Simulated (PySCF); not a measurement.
## NMR shielding calculation of C$_{3}$BN$_{3}$

C$_{3}$BN$_{3}$, SMILES N#CB(C#N)C#N, computed with GIAO PBE0/pcSseg-1 NMR shielding, non-relativistic, gas phase (PySCF 2.14.0).

The geometry comes from this level: GFN2-xTB. It belongs to a series of runs on one base structure; here: PBE0/pcSseg-1; conv 1e-07. Figures and captions count atoms from 1; the log counts them from 0 in places.

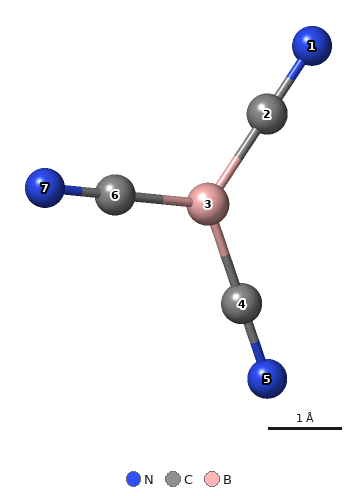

Figure 1. The structure as given in the input (ball-and-stick view, seen at a tilt; atoms are numbered from 1 in the order of the input). Bond lengths as drawn: B–C 1.52 Å and C–N 1.15 Å.

### Input file
```
{"job": {"kind": "nmr", "xc": "PBE0", "basis": "pcSseg-1", "pop": false, "scf": {"conv": 1e-07}}, "charge": 0, "multiplicity": 1}
N     -0.210398     2.655527    -0.072311
C     -0.120120     1.512142    -0.044301
B     -0.000161     0.000414    -0.005417
C      1.369846    -0.650325     0.011510
N      2.406651    -1.141193     0.026212
C     -1.248905    -0.860448     0.019269
N     -2.193580    -1.511213     0.037959
```

The first line tells a small driver script what to run in PySCF; the rest is the geometry in Å.

Run as:
```bash
OMP_NUM_THREADS=1 python <driver script> task.json out
```

### Log
```
final grid: 77808 points
cycle   1  E = -302.9007628208  dE =  1.000e+00  |g| = 5.363e-01  |ddm| = 2.684e+00
cycle   2  E = -302.4530040101  dE =  4.478e-01  |g| = 1.500e+00  |ddm| = 1.133e+00
cycle   3  E = -302.9778652205  dE = -5.249e-01  |g| = 5.984e-02  |ddm| = 7.572e-01
cycle   4  E = -302.9786467616  dE = -7.815e-04  |g| = 3.004e-02  |ddm| = 5.763e-02
cycle   5  E = -302.9788489542  dE = -2.022e-04  |g| = 1.120e-03  |ddm| = 2.012e-02
cycle   6  E = -302.9788493664  dE = -4.122e-07  |g| = 2.849e-04  |ddm| = 1.363e-03
cycle   7  E = -302.9788493846  dE = -1.824e-08  |g| = 1.512e-04  |ddm| = 2.992e-04
converged SCF energy = -302.9788493846

GIAO shielding tensors (ppm)
atom      isotropic    diamagn.    paramagn.     s11        s22        s33       span
  0 N     -137.849     334.511    -472.360   -340.313   -259.044    185.809    526.122
  1 C       58.121     260.206    -202.085    -64.164    -46.880    285.406    349.570
  2 B       80.278     190.267    -109.988     53.060     53.118    134.657     81.598
  3 C       58.119     260.208    -202.089    -64.175    -46.881    285.411    349.586
  4 N     -137.885     334.513    -472.397   -340.360   -258.969    185.676    526.036
  5 C       58.131     260.202    -202.072    -64.145    -46.873    285.411    349.556
  6 N     -137.858     334.512    -472.369   -340.365   -259.058    185.850    526.215
```

### Summary

| quantity | value |
| --- | --- |
| outcome | converged |
| total energy | −302.978849 hartree |
| HOMO | −11.11 eV |
| LUMO | −5.26 eV |
| dipole moment | 0.01 D |
| isotropic shielding, N | −137.9 ppm |
| isotropic shielding, C | 58.1 ppm |
| isotropic shielding, B | 80.3 ppm |
| hardware | 1 CPU thread, shared host |
| wall time | 4.5 s |
| peak memory | 0.53 GiB |

### Remarks

Settings chosen away from the usual ones: PBE0/pcSseg-1; conv 1e-07.

Hardware used: one thread of Arm Neoverse V2. The machine was shared with other jobs.
